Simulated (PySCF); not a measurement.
# CF (SMILES [C]F) at U-r2SCAN/cc-pVTZ

What is the vertical ionisation energy of CF at U-r2SCAN/cc-pVTZ? Input form: a Python script.

The calculation is run with PySCF 2.14.0.

4 further runs of the same task are left out: 4 set aside as unsound or not needed. Runs told in other sessions of the task aren't counted.

## 1. The structure to begin with

CF has 2 atoms, charge 0, and is taken as a doublet. As SMILES, `[C]F`. The coordinates come from a GFN2-xTB relaxation.

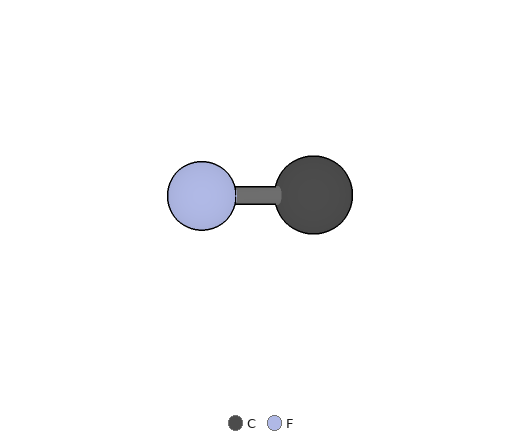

The structure, seen from a chosen angle (carbon dark grey, fluorine light blue).

## 2. A single-point energy at U-r2SCAN/cc-pVTZ

The input, start.xyz:

```xyz
2
CF
C      0.000000     0.000000     0.000000
F      0.000000     0.000000     1.274400
```

The input, input.py:

```python
# CF
from pyscf import gto, dft

molecule = gto.M(
    atom='start.xyz',
    spin=1,
    basis='cc-pvtz',
    max_memory=1860,
    verbose=3,
)

mf = dft.UKS(molecule, xc='r2scan')
mf.grids.level = 5
mf.conv_tol = 1e-10
mf.kernel()
if not mf.converged:
    mf = mf.newton().run(mf.mo_coeff, mf.mo_occ)

etot = mf.e_tot
print('Final energy', etot)
```

Command:

```console
$ OMP_NUM_THREADS=1 python input.py
```

Log:

```text
converged SCF energy = -137.768198072742  <S^2> = 0.75568031  2S+1 = 2.0056723
Final energy -137.76819807274236
```

Run time: 32 s. Hardware: 1 thread of Arm Neoverse V1, shared host; peak memory 0.32 GiB.

## 3. The singlet cation, same level

The input, input.py:

```python
from pyscf import gto, dft

mol = gto.M(
    atom='''
C      0.000000     0.000000     0.000000
F      0.000000     0.000000     2.408267
''',
    unit='bohr',
    max_memory=1860,
    basis='cc-pvtz',
    charge=1,
    verbose=3,
)

mf = dft.RKS(mol, xc='r2scan')
mf.conv_tol = 1e-10
mf.grids.level = 5
mf.kernel()
if not mf.converged:
    mf = mf.newton().run(mf.mo_coeff, mf.mo_occ)

e_tot = mf.e_tot
print('Final energy', e_tot)
```

Command:

```console
$ OMP_NUM_THREADS=1 python input.py
```

Log:

```text
converged SCF energy = -137.407244724718
Final energy -137.40724472471794
```

It took 6 s on 1 thread of Arm Neoverse V1, shared host; peak memory 0.31 GiB.

## 4. Summary of results

At U-r2SCAN/cc-pVTZ:

| quantity | value |
| --- | --- |
| doublet CF: total energy | -137.76820 Eh |
| doublet CF: dipole moment | 0.85 D |
| doublet CF: HOMO energy (highest over α and β) | -4.99 eV |
| doublet CF: LUMO energy (lowest over α and β) | -3.70 eV |
| doublet CF: ⟨S²⟩ | 0.756 |
| singlet cation: total energy | -137.40724 Eh |
| singlet cation: HOMO energy | -21.02 eV |
| singlet cation: LUMO energy | -14.49 eV |
| singlet cation: HOMO–LUMO gap | 6.52 eV |
| vertical ionisation energy (to the singlet cation) | 9.822 eV |

Removing an electron at fixed nuclei costs 9.82 eV (948 kJ/mol).
